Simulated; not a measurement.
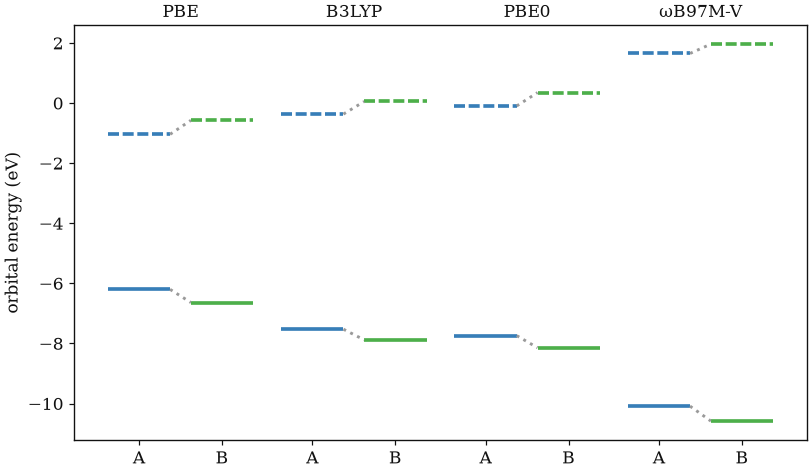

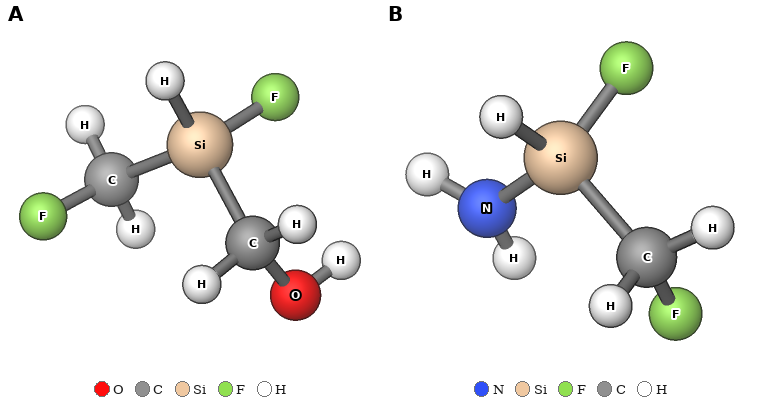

One change: A, C₂H₆F₂OSi (SMILES OC[Si@@H](F)CF), becomes B, CH₅F₂NSi (SMILES N[Si@H](F)CF). CH₃O (bound through C) on Si is replaced by NH₂. HOMO (solid) and LUMO (dashed) computed in def2-TZVPP at PBE0-D4/def2-TZVP geometries, both minima by their frequencies, gas phase. Empty levels above zero depend strongly on the basis.

> What does the change do to HOMO and LUMO?

PBE: the HOMO falls by 0.44 eV, the LUMO rises by 0.47 eV, and the separation goes from 5.16 to 6.07 eV. B3LYP: the HOMO falls by 0.36 eV, the LUMO rises by 0.42 eV, and the separation goes from 7.16 to 7.94 eV. PBE0: the HOMO falls by 0.40 eV, the LUMO rises by 0.45 eV, and the separation goes from 7.65 to 8.49 eV. ωB97M-V: the HOMO falls by 0.50 eV, the LUMO rises by 0.31 eV, and the separation goes from 11.74 to 12.55 eV.

> Do the functionals agree on the effect?

They agree on the direction for both levels; the HOMO shift lies between −0.50 and −0.36 eV and the LUMO shift between 0.31 and 0.47 eV, while the separations themselves differ by up to 6.6 eV between functionals.

Caveats: one conformer of each flexible molecule.
